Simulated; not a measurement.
# Diamond(111) ending in CH₂F: the two faces of one slab

A diamond(111) slab of 6 atomic planes whose upper face ends in CH₂F on 25 % of the surface atoms and hydrogen on the rest, and whose lower face ends in hydrogen (a = 2.522 Å in the plane for the 1 × 1 cell; the run's own cell, to which the k-points belong, is 2 × 2). Each panel weighs the states by their share in the outer region on that side and the vacuum beyond, unfolded onto the zone of the 1 × 1 surface cell. Calculated with the PBE functional (a plane-wave cutoff of 420 eV and 6 × 6 × 1 k-points). Zero is the highest filled state on the path.

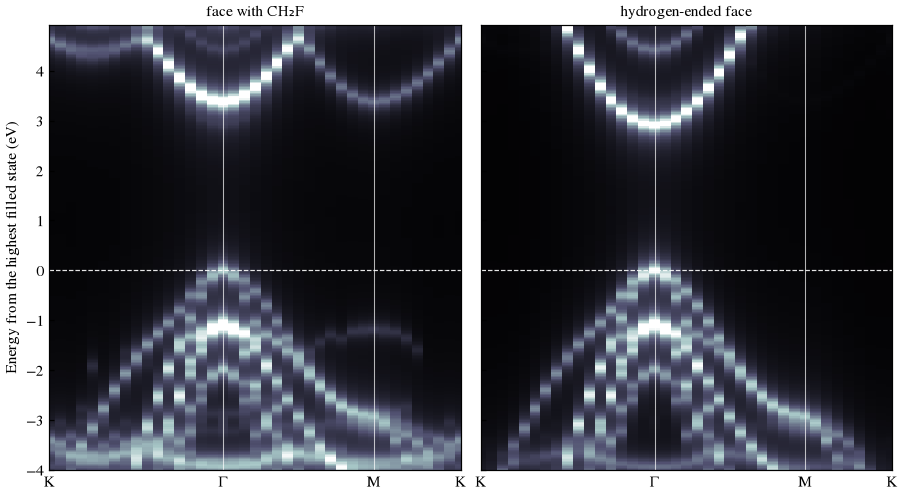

Some levels keep to one side. These, for example, have over 60 % of the weight in the outer layers of one face and under 10 % in those of the other:

```
            held by  point  energy (eV)  share there (%)  share at the other face (%)
     face with CH₂F      K        −3.41               90                            1
     face with CH₂F      K         4.61               89                            1
     face with CH₂F      Γ         3.38               89                            2
hydrogen-ended face      Γ         2.91               85                            2
```

The region with CH₂F holds two atomic planes of diamond and that of the other face three, so diamond's own bands carry less weight in the former. For comparison, half of the levels shown have more than 25 % of their weight in the outer layers with CH₂F and more than 28 % in those of the other face. In so thin a slab bulk bands appear as separate lines too, which reach both faces. Empty levels, the lowest ones included, can lie mostly in the vacuum beyond the atoms, which counts to the nearer face. For this picture levels are drawn 200 meV wide (full width at half height); bright means much weight. Each panel has its own colour scale. Spin–orbit coupling is left out.

Run time: 77 s on 8 threads of Arm Neoverse V1, shared host (SCF, states at listed k-points and DOS, PBE, H9C25F, 35 atoms, k-mesh 6×6×1, cutoff 420 eV).
